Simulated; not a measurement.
# Cs on Os(0001): change of the work function

Aim: the work function of Os(0001) at several coverages of Cs (hcp site), and the dipole that each adsorbate carries.

Calculated with an electronic-structure code; plane-wave DFT, PBE, built-in PAW, in the first sound run; inputs show where later runs differ.

### 1. The starting structure

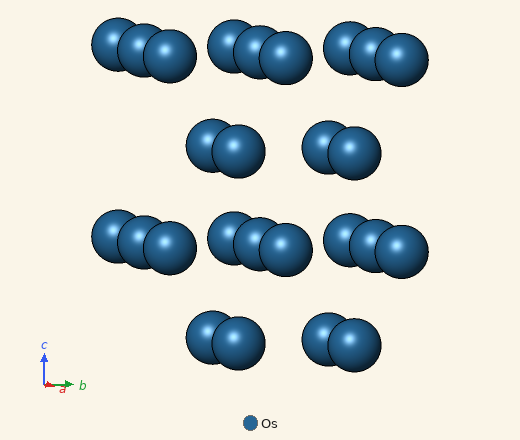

The cell as given, from the side, with the c axis up (osmium blue). 2×2×1 cells are drawn. Some periodic images of atoms are drawn too.

The cell holds 4 atoms: 4 Os. Cell: a = 2.740 Å, b = 2.740 Å, c = 24.490 Å, α = 90.0°, β = 90.0°, γ = 60.0°. Vacuum lies along c.

### 2. The clean slab

The bare slab comes first, as the zero from which every change is counted. The two lowest layers are held at bulk places and the upper ones relax. The dipole correction removes the false field that a one-sided slab makes across the periodic vacuum, so each face gets a flat vacuum level of its own.

input.yaml reads:

```yaml
crystal:
  lattice:
    - [2.74, 0.0, 0.0]
    - [1.37, 2.3729096064, 0.0]
    - [0.0, 0.0, 24.48969]
  atoms:
    - { symbol: Os, position: [0.6666666667, 0.6666666667, 0.3675015894] }
    - { symbol: Os, position: [0.0, 0.0, 0.4558338631] }
    - { symbol: Os, position: [0.6666666667, 0.6666666667, 0.5441661369] }
    - { symbol: Os, position: [0.0, 0.0, 0.6324984106] }
kpoints:
  mp_grid: { grid: [13, 13, 1] }
hamiltonian:
  xc: pbe
scf:
  occupations: { method: fermi_dirac, width: 0.1 }
  convergence: { dr2_threshold: 1.0e-08 }
efield:
  axis: 3
  dipole_correction: true
  ramp_position: 0.97
  ramp_width: 0.06
relax:
  f_tol: 0.02
  max_steps: 60
  constraints: [{ sites: [0, 1] }]
output:
  write_potential: true
  write_density: true
  volumetric_format: npy
```

Launch:

```
$ dft run input.yaml --threads 4 --pin off --max-ram 12288MiB --backend cpu --events-out ev --progress --plain --runs-dir out
```

Numbers of over 12 decimals in the logs are rounded to 6 here.

The log of the run:

```text
Engine: dft, aarch64-unknown-linux-gnu
Pseudopotentials: kind: paw
Pseudopotential: Os, paw, valence charge 16, recommended cutoff 420 eV (normal), Os.paw
Functional definition: PBE
  parameter kappa = 0.804
  parameter beta = 0.066725
  exchange = pbe_x(kappa = kappa, mu = beta*pi^2/3)
  correlation = pbe_c(beta = beta)
Crystal: 4 atoms, lattice volume = 159.226 Å³
Basis set: ecut = 420 eV, 3123 PW (Γ), exchange–correlation on 40×40×360 points (8 copies of the dense FFT grid, shifted against one another)
Bands: 39, of which v1, the nominal top of the filled ones, is band 32 counted from 1 (31 counted from 0)
Symmetry: 6 space group operations
k-points: 21 of 169 (time reversal used)
Non-local potential: Os, projectors of the file, l = 0: 3, l = 1: 2, l = 2: 2, l = 3: 1
PAW form: soft (Blöchl's): semilocal exchange-correlation on the pseudo side does not see the compensation charge
PAW one-centre angular grid: Os, 590 points (default); XC on 64 Gauss nodes
Initial density: superposition of atomic densities (neutral atoms: chi_scale 0, normalization atom), corrected by the library's trained network
Initial wavefunctions: pseudopotential atomic-orbital guess
Functional: x = pbe(κ = 0.804, μ = 0.219515), c = pbe(β = 0.066725)
SCF iter   1: F=—  HF=-45535.769558 eV  |F-HF|=—  |Δ(HF+E_count)|=         —  Δρ=6.38e-3  dr2=1.84e-1  ethr=1.77e-3  p=0.000 e·Å  D=1.89e-14 V/Å  ΔV_dip=-0.00 eV  dr2_dipole=1.34e-7  V_vac-E_F(+/−)=5.35/5.35 eV  ⟨swp⟩=8.3  Hψ=3989  notcnv=0
efield: sawtooth ramp at fractional position 0.9700 (set: `efield.ramp_position`, or a place that a band, a saddle search or an elastic batch's reference lends), width 0.0600; the density the first Hamiltonian is built on has a dipole p = 0.000 e·Å; the dipole correction subtracts the counter field D = 1.89e-14 V/Å, which shifts the + side's vacuum level by -0.00 eV against the − side's; the planar-averaged density in the ramp window peaks in size at 4.3e-5 e/Å³
preconditioner: auto → LDOS  [metal: Δε(μ)=0.079 eV  Ē_g=5.632 eV  σ=0.100 eV  W_gap=0.19  n_scr=18 (ndim 8)  ℏωp=16.6 eV  f_vac=0.579  D(μ)=3.43/eV (n_scr^D=14)  β→1.0]
SCF iter   2: F=—  HF=-45535.779361 eV  |F-HF|=—  |Δ(HF+E_count)|=   9.80e-3  Δρ=2.53e-3  dr2=3.22e-2  ethr=2.88e-4  p=-0.000 e·Å  D=-3.40e-5 V/Å  ΔV_dip=0.00 eV  dr2_dipole=9.56e-7  V_vac-E_F(+/−)=5.37/5.37 eV  ⟨swp⟩=2.0  Hψ=1419  notcnv=0
SCF iter   3: F=—  HF=-45535.774988 eV  |F-HF|=—  |Δ(HF+E_count)|=   4.37e-3  Δρ=1.19e-3  dr2=8.32e-3  ethr=5.03e-5  p=0.000 e·Å  D=3.72e-5 V/Å  ΔV_dip=-0.00 eV  dr2_dipole=2.79e-7  V_vac-E_F(+/−)=5.42/5.42 eV  ⟨swp⟩=2.6  Hψ=1507  notcnv=0
SCF iter   4: F=—  HF=-45535.773286 eV  |F-HF|=—  |Δ(HF+E_count)|=   1.70e-3  Δρ=2.55e-4  dr2=2.03e-4  ethr=1.30e-5  p=-0.000 e·Å  D=-4.60e-6 V/Å  ΔV_dip=0.00 eV  dr2_dipole=2.58e-8  V_vac-E_F(+/−)=5.40/5.40 eV  ⟨swp⟩=2.2  Hψ=1208  notcnv=0
SCF iter   5: F=—  HF=-45535.773282 eV  |F-HF|=—  |Δ(HF+E_count)|=   4.57e-6  Δρ=7.06e-5  dr2=5.73e-6  ethr=3.18e-7  p=0.000 e·Å  D=1.65e-6 V/Å  ΔV_dip=-0.00 eV  dr2_dipole=1.86e-9  V_vac-E_F(+/−)=5.40/5.40 eV  ⟨swp⟩=3.4  Hψ=1700  notcnv=0
SCF iter   6: F=—  HF=-45535.773302 eV  |F-HF|=—  |Δ(HF+E_count)|=   2.09e-5  Δρ=1.84e-5  dr2=1.10e-6  ethr=8.95e-9  p=-0.000 e·Å  D=-2.48e-6 V/Å  ΔV_dip=0.00 eV  dr2_dipole=4.83e-10  V_vac-E_F(+/−)=5.40/5.40 eV  ⟨swp⟩=2.8  Hψ=1380  notcnv=0
SCF iter   7: F=—  HF=-45535.773303 eV  |F-HF|=—  |Δ(HF+E_count)|=   8.00e-7  Δρ=5.71e-6  dr2=5.33e-8  ethr=1.72e-9  p=0.000 e·Å  D=2.36e-7 V/Å  ΔV_dip=-0.00 eV  dr2_dipole=3.26e-11  V_vac-E_F(+/−)=5.40/5.40 eV  ⟨swp⟩=2.9  Hψ=1290  notcnv=0
SCF iter   8: F=-45535.773303 eV  HF=-45535.773303 eV  |F-HF|=4.31e-9  |Δ(HF+E_count)|=   1.07e-7  Δρ=1.63e-6  dr2=7.71e-9  ethr=1.56e-11  p=-0.000 e·Å  D=-1.43e-6 V/Å  ΔV_dip=0.00 eV  dr2_dipole=2.81e-11  V_vac-E_F(+/−)=5.40/5.40 eV  ⟨swp⟩=11.8  Hψ=6413  notcnv=0
SCF 1 converged in 8 iterations: F = -45535.773303 eV  dr2 = 7.71e-9
  greatest PAW one-centre occupation: 1.000 electrons in one spin orbital (limit 2), on the Os atom at site 2 (counted from 0), in its partial waves of l = 0
relax step   1: F+E_penalty+E_count = -45535.77330329 eV  Δ(F+E_penalty+E_count) = +0.000e0 eV  max|allowed force component| = 6.775e-1 eV/Å  Δτ_max = 0.0000 Å  (8 SCF iters, accepted)
Initial density: handed on by an earlier stage of this run
Initial wavefunctions: those handed on with the density
iter 1 solved again at ethr=3.99e-4 eV; its pass at ethr=3.10e-3 eV (dr2=2.55e-1 eV) is discarded
SCF iter   1: F=—  HF=-45535.775211 eV  |F-HF|=—  |Δ(HF+E_count)|=         —  Δρ=5.09e-3  dr2=2.28e-1  ethr=3.99e-4  p=-0.000 e·Å  D=-2.19e-6 V/Å  ΔV_dip=0.00 eV  dr2_dipole=6.96e-2  V_vac-E_F(+/−)=5.38/5.38 eV  ⟨swp⟩=2.0  Hψ=3141  notcnv=0
efield: sawtooth ramp at fractional position 0.9700 (set: `efield.ramp_position`, or a place that a band, a saddle search or an elastic batch's reference lends), width 0.0600; the density the first Hamiltonian is built on has a dipole p = -0.000 e·Å; the dipole correction subtracts the counter field D = -2.19e-6 V/Å, which shifts the + side's vacuum level by +0.00 eV against the − side's; the planar-averaged density in the ramp window peaks in size at 7.7e-6 e/Å³
preconditioner: auto → LDOS  [metal: Δε(μ)=0.054 eV  Ē_g=5.729 eV  σ=0.100 eV  W_gap=0.13  n_scr=18 (ndim 8)  ℏωp=16.6 eV  f_vac=0.581  D(μ)=3.49/eV (n_scr^D=14)  β→1.0]
SCF iter   2: F=—  HF=-45535.781641 eV  |F-HF|=—  |Δ(HF+E_count)|=   6.43e-3  Δρ=4.03e-3  dr2=9.71e-2  ethr=3.55e-4  p=0.005 e·Å  D=5.26e-3 V/Å  ΔV_dip=-0.13 eV  dr2_dipole=2.76e-4  V_vac-E_F(+/−)=5.24/5.36 eV  ⟨swp⟩=2.5  Hψ=1425  notcnv=0
SCF iter   3: F=—  HF=-45535.761481 eV  |F-HF|=—  |Δ(HF+E_count)|=   2.02e-2  Δρ=5.90e-4  dr2=2.26e-3  ethr=1.52e-4  p=0.003 e·Å  D=3.48e-3 V/Å  ΔV_dip=-0.09 eV  dr2_dipole=3.83e-4  V_vac-E_F(+/−)=5.29/5.38 eV  ⟨swp⟩=2.6  Hψ=1388  notcnv=0
SCF iter   4: F=—  HF=-45535.761126 eV  |F-HF|=—  |Δ(HF+E_count)|=   3.56e-4  Δρ=2.75e-4  dr2=3.57e-4  ethr=3.54e-6  p=0.003 e·Å  D=3.06e-3 V/Å  ΔV_dip=-0.07 eV  dr2_dipole=2.79e-5  V_vac-E_F(+/−)=5.30/5.37 eV  ⟨swp⟩=2.5  Hψ=1372  notcnv=0
SCF iter   5: F=—  HF=-45535.761085 eV  |F-HF|=—  |Δ(HF+E_count)|=   4.04e-5  Δρ=1.09e-4  dr2=2.15e-5  ethr=5.57e-7  p=0.003 e·Å  D=2.97e-3 V/Å  ΔV_dip=-0.07 eV  dr2_dipole=4.16e-6  V_vac-E_F(+/−)=5.30/5.37 eV  ⟨swp⟩=2.3  Hψ=1254  notcnv=0
[...]
SCF iter   2: F=—  HF=-45535.796120 eV  |F-HF|=—  |Δ(HF+E_count)|=   4.16e-4  Δρ=2.18e-3  dr2=3.20e-2  ethr=1.38e-4  p=-0.000 e·Å  D=-1.91e-5 V/Å  ΔV_dip=0.00 eV  dr2_dipole=4.92e-4  V_vac-E_F(+/−)=5.39/5.39 eV  ⟨swp⟩=2.0  Hψ=1373  notcnv=0
SCF iter   3: F=—  HF=-45535.790623 eV  |F-HF|=—  |Δ(HF+E_count)|=   5.50e-3  Δρ=3.56e-4  dr2=1.37e-3  ethr=5.00e-5  p=0.001 e·Å  D=1.06e-3 V/Å  ΔV_dip=-0.03 eV  dr2_dipole=4.67e-4  V_vac-E_F(+/−)=5.36/5.38 eV  ⟨swp⟩=2.7  Hψ=1342  notcnv=0
SCF iter   4: F=—  HF=-45535.790568 eV  |F-HF|=—  |Δ(HF+E_count)|=   5.50e-5  Δρ=1.67e-4  dr2=1.09e-4  ethr=2.14e-6  p=0.001 e·Å  D=9.99e-4 V/Å  ΔV_dip=-0.02 eV  dr2_dipole=3.22e-7  V_vac-E_F(+/−)=5.36/5.38 eV  ⟨swp⟩=2.8  Hψ=1433  notcnv=0
SCF iter   5: F=—  HF=-45535.790556 eV  |F-HF|=—  |Δ(HF+E_count)|=   1.21e-5  Δρ=6.38e-5  dr2=8.74e-6  ethr=1.70e-7  p=0.001 e·Å  D=1.06e-3 V/Å  ΔV_dip=-0.03 eV  dr2_dipole=1.45e-7  V_vac-E_F(+/−)=5.36/5.38 eV  ⟨swp⟩=2.5  Hψ=1300  notcnv=0
SCF iter   6: F=—  HF=-45535.790576 eV  |F-HF|=—  |Δ(HF+E_count)|=   2.06e-5  Δρ=2.68e-5  dr2=1.59e-6  ethr=1.37e-8  p=0.001 e·Å  D=1.16e-3 V/Å  ΔV_dip=-0.03 eV  dr2_dipole=2.17e-8  V_vac-E_F(+/−)=5.35/5.38 eV  ⟨swp⟩=2.9  Hψ=1462  notcnv=0
SCF iter   7: F=—  HF=-45535.790577 eV  |F-HF|=—  |Δ(HF+E_count)|=   1.14e-6  Δρ=8.01e-6  dr2=2.14e-7  ethr=2.49e-9  p=0.001 e·Å  D=1.19e-3 V/Å  ΔV_dip=-0.03 eV  dr2_dipole=3.87e-8  V_vac-E_F(+/−)=5.35/5.38 eV  ⟨swp⟩=2.1  Hψ=1202  notcnv=0
SCF iter   8: F=-45535.790578 eV  HF=-45535.790578 eV  |F-HF|=1.37e-8  |Δ(HF+E_count)|=   1.85e-7  Δρ=1.59e-6  dr2=7.42e-9  ethr=1.56e-11  p=0.001 e·Å  D=1.21e-3 V/Å  ΔV_dip=-0.03 eV  dr2_dipole=1.02e-9  V_vac-E_F(+/−)=5.35/5.38 eV  ⟨swp⟩=9.9  Hψ=6885  notcnv=0
SCF 3 converged in 8 iterations: F = -45535.790578 eV  dr2 = 7.42e-9
relax step   3: F+E_penalty+E_count = -45535.79057755 eV  Δ(F+E_penalty+E_count) = -1.727e-2 eV  max|allowed force component| = 7.973e-2 eV/Å  Δτ_max = 0.0418 Å  (8 SCF iters, accepted)
SCF iter   1: F=—  HF=-45535.790798 eV  |F-HF|=—  |Δ(HF+E_count)|=         —  Δρ=2.20e-4  dr2=3.65e-4  ethr=7.60e-6  p=0.001 e·Å  D=1.21e-3 V/Å  ΔV_dip=-0.03 eV  dr2_dipole=1.02e-4  V_vac-E_F(+/−)=5.35/5.38 eV  ⟨swp⟩=2.1  Hψ=1456  notcnv=0
efield: sawtooth ramp at fractional position 0.9700 (set: `efield.ramp_position`, or a place that a band, a saddle search or an elastic batch's reference lends), width 0.0600; the density the first Hamiltonian is built on has a dipole p = 0.001 e·Å; the dipole correction subtracts the counter field D = 1.21e-3 V/Å, which shifts the + side's vacuum level by -0.03 eV against the − side's; the planar-averaged density in the ramp window peaks in size at 5.1e-6 e/Å³
preconditioner: auto → LDOS  [metal: Δε(μ)=0.010 eV  Ē_g=5.651 eV  σ=0.100 eV  W_gap=0.02  n_scr=18 (ndim 8)  ℏωp=16.6 eV  f_vac=0.581  D(μ)=3.45/eV (n_scr^D=14)  β→1.0]
SCF iter   2: F=—  HF=-45535.790819 eV  |F-HF|=—  |Δ(HF+E_count)|=   2.04e-5  Δρ=2.06e-4  dr2=2.59e-4  ethr=5.71e-7  p=0.001 e·Å  D=9.23e-4 V/Å  ΔV_dip=-0.02 eV  dr2_dipole=7.22e-9  V_vac-E_F(+/−)=5.36/5.38 eV  ⟨swp⟩=3.2  Hψ=1645  notcnv=0
SCF iter   3: F=—  HF=-45535.790768 eV  |F-HF|=—  |Δ(HF+E_count)|=   5.06e-5  Δρ=3.72e-5  dr2=7.60e-6  ethr=4.05e-7  p=0.001 e·Å  D=1.06e-3 V/Å  ΔV_dip=-0.03 eV  dr2_dipole=1.25e-6  V_vac-E_F(+/−)=5.36/5.38 eV  ⟨swp⟩=2.5  Hψ=1340  notcnv=0
SCF iter   4: F=—  HF=-45535.790778 eV  |F-HF|=—  |Δ(HF+E_count)|=   9.76e-6  Δρ=1.03e-5  dr2=3.35e-7  ethr=1.19e-8  p=0.001 e·Å  D=1.07e-3 V/Å  ΔV_dip=-0.03 eV  dr2_dipole=4.50e-10  V_vac-E_F(+/−)=5.36/5.38 eV  ⟨swp⟩=2.9  Hψ=1531  notcnv=0
SCF iter   5: F=—  HF=-45535.790778 eV  |F-HF|=—  |Δ(HF+E_count)|=   3.45e-8  Δρ=4.62e-6  dr2=3.32e-8  ethr=5.24e-10  p=0.001 e·Å  D=1.07e-3 V/Å  ΔV_dip=-0.03 eV  dr2_dipole=2.09e-9  V_vac-E_F(+/−)=5.36/5.38 eV  ⟨swp⟩=3.1  Hψ=1507  notcnv=0
SCF iter   6: F=—  HF=-45535.790778 eV  |F-HF|=—  |Δ(HF+E_count)|=   6.90e-8  Δρ=1.87e-6  dr2=1.01e-8  ethr=1.56e-11  p=0.001 e·Å  D=1.08e-3 V/Å  ΔV_dip=-0.03 eV  dr2_dipole=4.38e-11  V_vac-E_F(+/−)=5.36/5.38 eV  ⟨swp⟩=11.0  Hψ=6159  notcnv=0
SCF iter   7: F=-45535.790778 eV  HF=-45535.790778 eV  |F-HF|=1.30e-9  |Δ(HF+E_count)|=   1.45e-8  Δρ=4.39e-7  dr2=7.24e-10  ethr=1.56e-11  p=0.001 e·Å  D=1.08e-3 V/Å  ΔV_dip=-0.03 eV  dr2_dipole=5.70e-11  V_vac-E_F(+/−)=5.36/5.38 eV  ⟨swp⟩=10.1  Hψ=5607  notcnv=0
SCF 4 converged in 7 iterations: F = -45535.790778 eV  dr2 = 7.24e-10
relax step   4: F+E_penalty+E_count = -45535.79077783 eV  Δ(F+E_penalty+E_count) = -2.003e-4 eV  max|allowed force component| = 5.469e-3 eV/Å  Δτ_max = 0.0041 Å  (7 SCF iters, accepted)
NSCF: frozen V_eff on 21 k-points
the band table was solved once a step of the walk had ended and its energy, with any forces and stress, was formed, with the checks that follow a solve (3646 applications of the Hamiltonian). They found nothing against the state; the energy, forces and stress were not computed again (output.eigenvalues in the input reference)
WARN: The output density's exchange-correlation potential varies sharply where the density is thin. Do not read a vacuum level from v_tot or v_xc, or from such a field of the output density. On a cell that repeats whose density bears no net charge and no dipole along the vacuum's axis use v_es (v_loc + v_h of the components); under efield.dipole_correction with no amplitude use v_es + v_field, which holds any externa [...]
SCF converged after 7 iterations
Free energy (F): -45535.790778 eV
Harris-Foulkes:  -45535.790778 eV  (|F-HF|=1.30e-9)
Internal energy: -45535.673153 eV  (E = F + TS)
E sigma→0 (E₀):  -45535.731965 eV
Entropy (-TS):   -0.117625 eV (-29.406 meV/atom)
Fermi energy:    5.697251 eV
Dipole field:    D = 0.001093 V/Å  (p = 0.000962 e·Å, saw-weighted, corrected)
Work function:   Φ+ = 5.3571 eV   Φ− = 5.3839 eV
Levels:          The Fermi level and band energies are counted from a zero that moves with the ramp; work functions are not
--- Per-component energies (eV) ---
  E_band       = -1543.138981
  E_kinetic    = 2241.701248
  E_local      = -102954.254791  (includes V_loc(G=0)·N_el)
  E_nonlocal   = -7.937636
  E_hartree    = 50572.751536
  E_xc         = -1063.110518
  E_vxc        = -1131.115062  (∫ρ·V_xc dr)
  E_paw        = -36046.500469  (= ΣΔE_a)
  E_vpaw       = -837.038490  (= ΣTr[D̂ρ^β])
  E_aug_tail   = -0.000336  (compensation charges beyond the density's cutoff)
  E_efield     = 0.000001  (sawtooth field / dipole correction)
  E_vefield    = 0.000383  (∫n·V_field dr)
  E_ewald      = 41721.677812
  E_smearing   = -0.117625  (= −TS)
  E_closure    = 0.000000  (closes the sum)
  Σ components = -45535.790778   (vs F -45535.790778, Δ=0.00e0)
--- Forces (eV/Å), atoms counted from 1 ---
  atom   1  Os     0.00000000    -0.00000000     0.61962236
  atom   2  Os    -0.00000000     0.00000000    -0.61784346
  atom   3  Os     0.00000000    -0.00000000     0.00368508
  atom   4  Os     0.00000000     0.00000000    -0.00546857
  max |Σ_I F_I| component: 4.59e-6 eV/Å
--- Band table (eV; the first three rows and the last of 21) ---
  k-point 0: bands = [... 28 lower, 3.3563, 3.5027, 3.5027, 4.9008, 4.9008, 5.1089, 6.0952, 6.1259, ... 3 higher]
  k-point 1: bands = [... 28 lower, 3.4913, 3.5082, 3.6707, 4.6228, 4.8371, 5.0112, 5.3871, 6.0596, ... 3 higher]
  k-point 2: bands = [... 28 lower, 3.4670, 3.8372, 4.0448, 4.1684, 4.5457, 4.9051, 5.3021, 5.9414, ... 3 higher]
  k-point 20: bands = [... 28 lower, 3.4480, 4.2252, 5.0837, 6.5466, 6.6016, 6.8681, 7.3253, 7.5985, ... 3 higher]
--- Relaxed structure (4 steps of the walk, 3 accepted, 0 SCFs on fresh bases) ---
  F+E_penalty+E_count = -45535.79077783 eV   max|allowed force component| = 5.469e-3 eV/Å
  atoms:
    - { symbol: Os, position: [0.666667, 0.666667, 0.3675015894] }
    - { symbol: Os, position: [0.0, 0.0, 0.4558338631] }
    - { symbol: Os, position: [0.666667, 0.666667, 0.544814] }
    - { symbol: Os, position: [-1.0192209557093963e-18, 0, 0.630958] }
```

The job ended after 15 s (4 threads of Arm Neoverse V1, shared host; peak memory 0.47 GiB; 56 s of CPU time).

Relaxation path:

```tsv
step	energy less that of the first step (eV)	largest force component (eV/Å)
1	0.0000	0.6775
2	0.0122	0.9605
3	-0.0173	0.0797
4	-0.0175	0.0055
```

Relaxation step 2 was tried and not accepted.

Forces are held to the 6 operations that the run works with; a distortion that breaks them can't arise in this run.

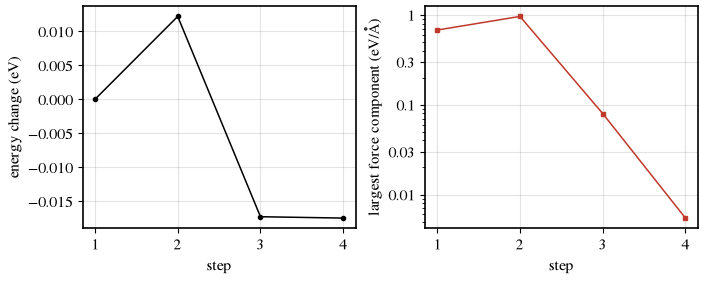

Energy and largest force along the relaxation.

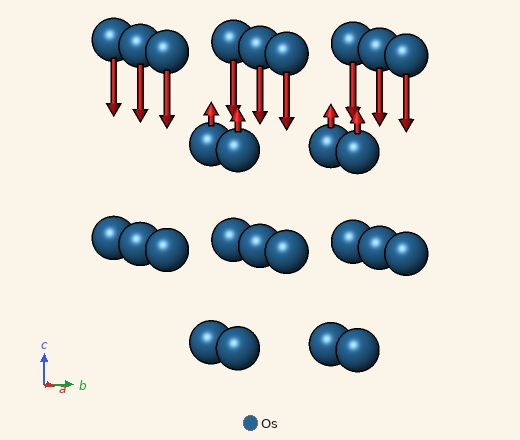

Displacements in the relaxation, exaggerated; the longest in the cell stands for 0.04 Å. 2×2×1 cells are drawn. Some periodic images of atoms are drawn too.

The atoms that moved most (Å):

```tsv
atom	dx	dy	dz	length
Os4	0.000	0.000	-0.038	0.038
Os3	0.000	0.000	0.016	0.016
```

The relaxed structure:

```xyz
4
Lattice="2.7400 0.0000 0.0000 1.3700 2.3729 0.0000 0.0000 0.0000 24.4897" Properties=species:S:1:pos:R:3
Os    2.7400    1.5819    9.0000
Os    0.0000    0.0000   11.1632
Os    2.7400    1.5819   13.3423
Os    0.0000    0.0000   15.4520
```

Numbers from this step:

```yaml
energy_at_zero_smearing: -45535.7320 eV
work_function_upper_face: 5.357 eV
work_function_lower_face: 5.384 eV
dipole_along_the_normal: 9.62e-4 e·Å
step_between_the_vacuum_levels: -0.02676 eV
```

Running mean over 2.16323 Å of the planar mean; the ramp of the sawtooth is left out. The electron's electrostatic potential energy less the Fermi level by z:

```tsv
z (Å)	electron's electrostatic potential energy less the Fermi level (eV)
3	5.38
4	5.38
5	5.38
6	5.29
7	4.05
8	-5.05
9	-12.2
10	-12.8
11	-13.0
12	-12.9
13	-13.0
14	-13.4
15	-13.0
16	-9.85
17	1.17
18	5.03
19	5.33
20	5.36
21	5.36
```

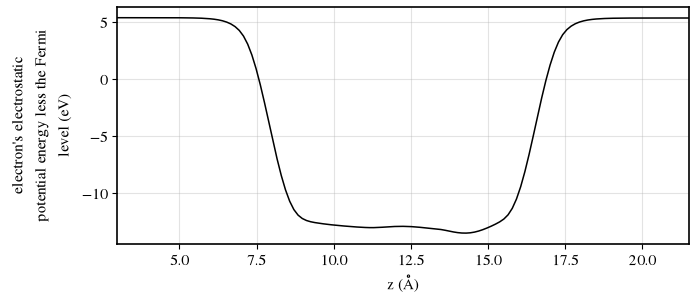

Electron's electrostatic potential energy less the Fermi level against z.

The relaxation took 4 steps and lowered the energy by 0.017 eV; the largest force on the free atoms ends at 0.0055 eV/Å.

The work function of the upper face is 5.36 eV.

[end of part 1 of 6]

[Logs are printed without paths, hosts, clocks, repeated set-up lines and the standing remarks that a program may print on its own settings, such as how far it seeks lower states.]

[Hosts, paths, dates, database ids (printed as entryN), source tags and the programs' standing remarks are cut or masked in the printed files.]

[Maps of the electrostatic potential energy from the program leave out the sawtooth potential of an applied field or a dipole correction, so their vacuum need not be flat; planar profiles and work functions include it.]
